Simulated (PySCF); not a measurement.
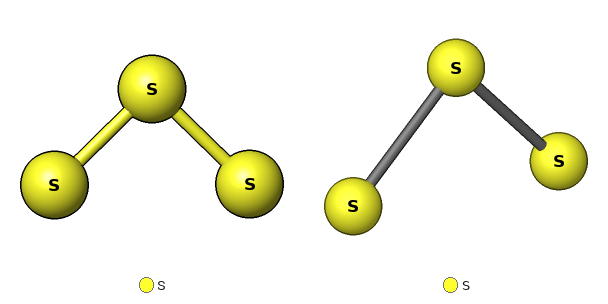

Two views of one molecule.

The species is neutral and a spin triplet. The geometry was computed by an optimisation with PBE0/def2-TZVP.

Description:

It has 3 atoms: 3 sulfur (S₃). SMILES: `[S][S]=S`. This geometry has C2v symmetry. It is an open-shell species. Coordination: 1 S bent.

More results for the same structure follow; atom numbers are the same in all pictures, views and colours differ.

## Geometry

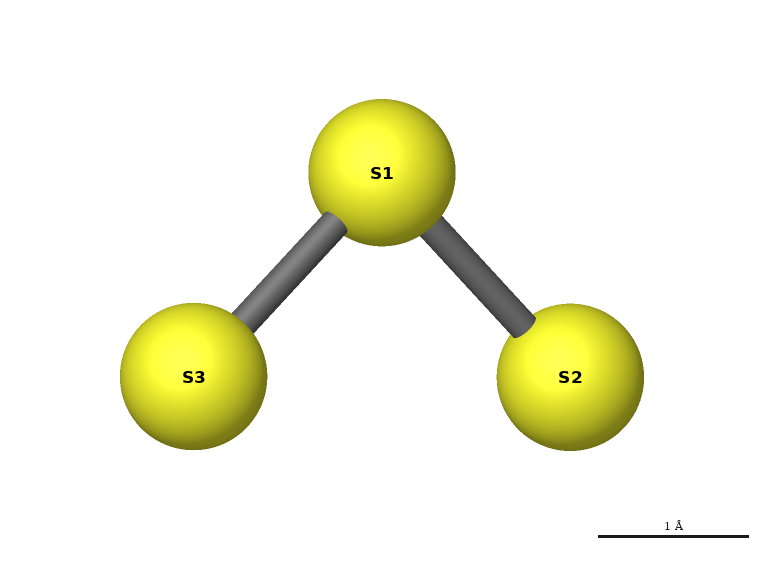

Estimate the angles S2–S1–S3.

```csv
angle,degrees
S2–S1–S3,92.4
```

## Spin distribution

The questions are on Mulliken spin populations. Properties computed with UKS-based PBE0, S def2-TZVP; non-relativistic; density fitting (PySCF 2.14.0).

Give the Mulliken spin populations atom by atom.

```json
{"atom": "S1", "value (e)": "0.42"}
{"atom": "S2", "value (e)": "0.79"}
{"atom": "S3", "value (e)": "0.79"}
```

## Electronic properties

Properties computed with UKS-based PBE0, S def2-TZVP; non-relativistic; density fitting (PySCF 2.14.0).

What does the calculation give?

- dipole moment: 0.87 D
- HOMO energy (Kohn–Sham orbital): −6.74 eV
- ⟨S²⟩ of the determinant: 2.013
- mean static polarisability: 59.4 bohr³
- ideal-gas entropy at 298 K (rigid rotor, harmonic): 287.3 J/(mol K)
- harmonic zero-point energy: 8.1 kJ/mol

## Charges

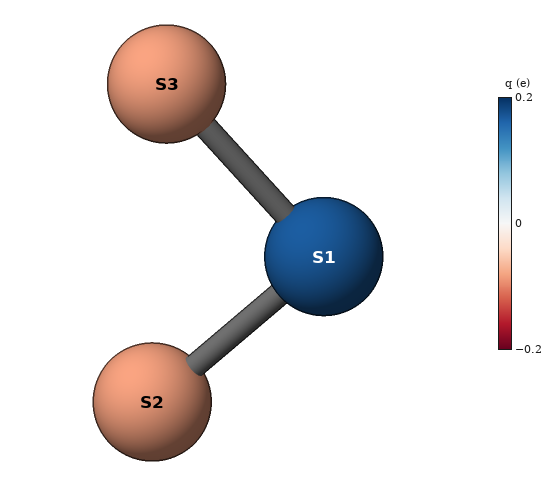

Atoms are coloured by their Mulliken charges. Method: UKS-based PBE0, S def2-TZVP; non-relativistic; density fitting (PySCF 2.14.0).

List the Mulliken charges.

```
atom  value (e)
  S1       0.17
  S2      −0.08
  S3      −0.08
```

This isn't the lowest structure that the search found: a singlet minimum of C2v symmetry lies 70 kJ/mol lower at the level of the geometry. Mulliken values depend strongly on the basis set.

Timing: one of the runs behind this, made with PySCF (3 atoms in its input), took 28 s on 4 threads of Arm Neoverse V1. The host was shared with other jobs.
